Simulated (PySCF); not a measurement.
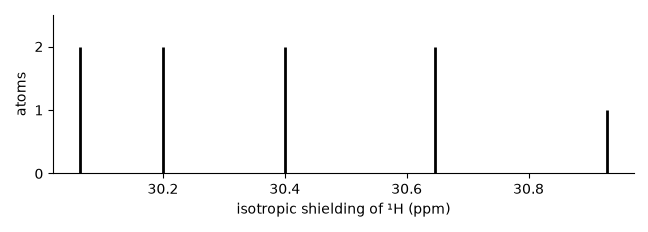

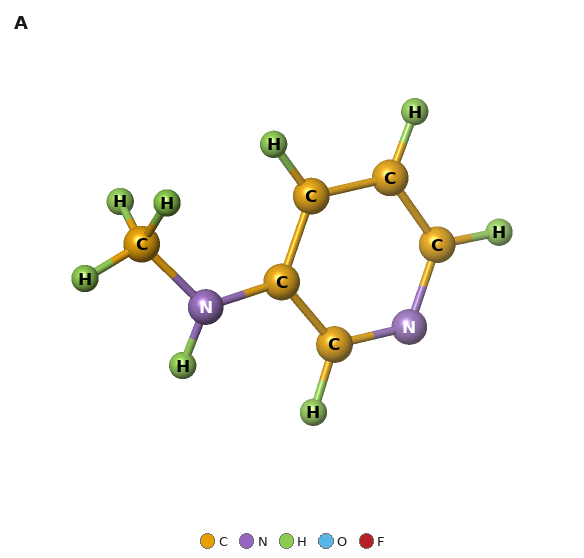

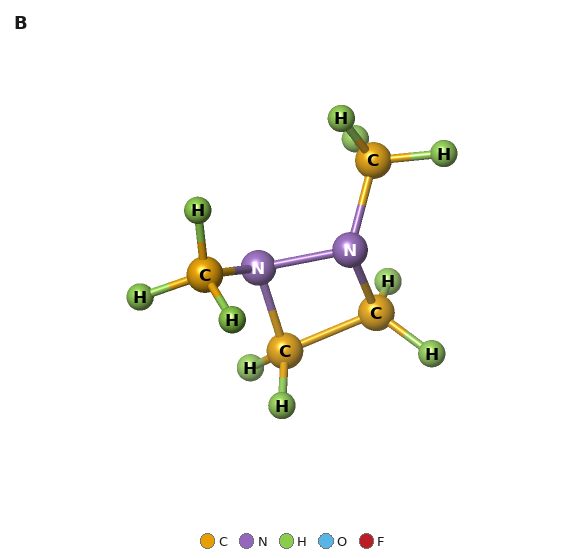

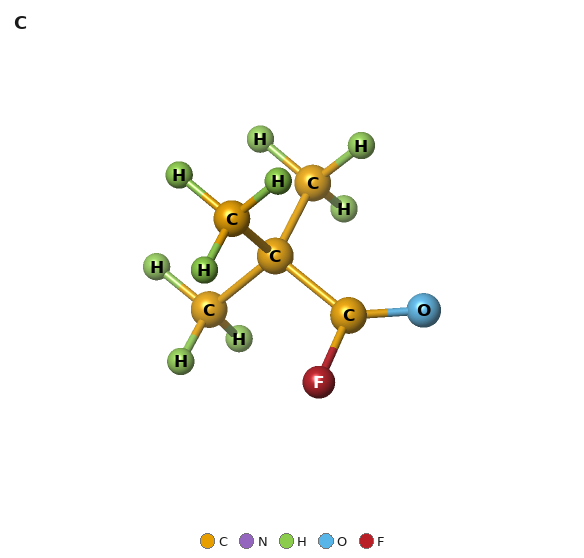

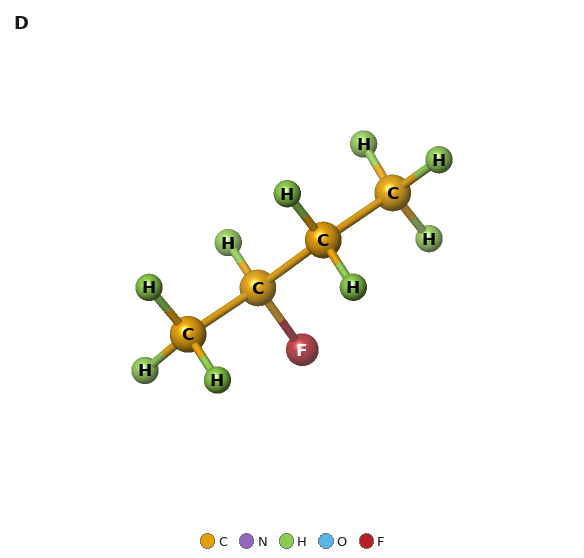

The sticks are computed shieldings of one of the molecules, for one fixed geometry (PBE0-D3(BJ)/def2-TZVP) with near-equal lines merged to their mean. Low shielding means a high chemical shift. Method: GIAO ωB97X-D/pcSseg-2 NMR shielding, non-relativistic, gas phase (PySCF 2.14.0).

**Match the spectrum to a structure.**

C, `CC(C)(C)C(=O)F`. Its 9 H atoms give lines at 30.06 (2 atoms), 30.20 (2 atoms), 30.40 (2 atoms), 30.65 (2 atoms), 30.93 ppm.

Timing: 4 timed runs behind this (wB97X-D/pcSseg-2 NMR shielding; inputs of 14 to 16 atoms) took 27 s to 1.7 min of wall time each, on 1 to 2 threads of AMD EPYC 9R45 or Intel Xeon Platinum 8259CL. The hosts were shared, so the times are rough.
